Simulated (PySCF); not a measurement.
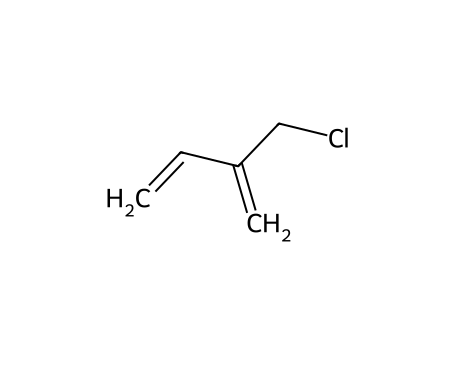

Figure made from data computed with PySCF.

2D structure.

> Give its SMILES.

C=CC(=C)CCl

> What is the molecular formula?

C5H7Cl.

> An optimisation with PBE0-D3(BJ)/def2-SVP gave a structure of which point group?

C1. Other conformers may differ.

Run time: the PBE0-D3(BJ)/def2-SVP geometry optimisation behind this (13 atoms in its input) took 38 s of wall time on one thread of Arm Neoverse V1, with a peak memory of 0.51 GiB. The host was shared with other jobs.
